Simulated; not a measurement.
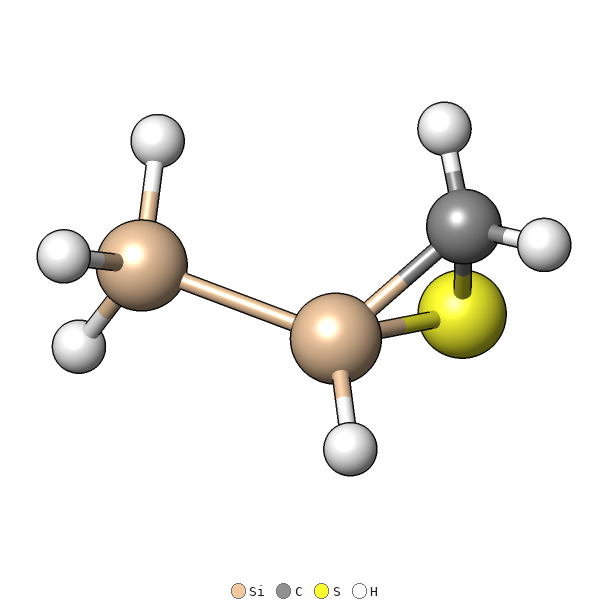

Simulated data, not a measurement (program: the program).

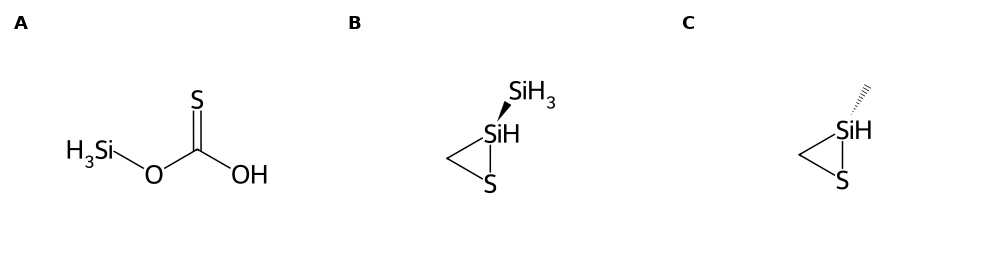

Which structural formula matches the 3D model?

Answer. B, `[SiH3][Si@@H]1CS1`.

Run times: 3 timed runs behind this (inputs of 9 to 10 atoms) took 6.5 to 38 s of wall time each, on 2 to 4 threads of Arm Neoverse V1 or Intel Xeon 6975P-C. The hosts were shared with other jobs. The program was a development build.
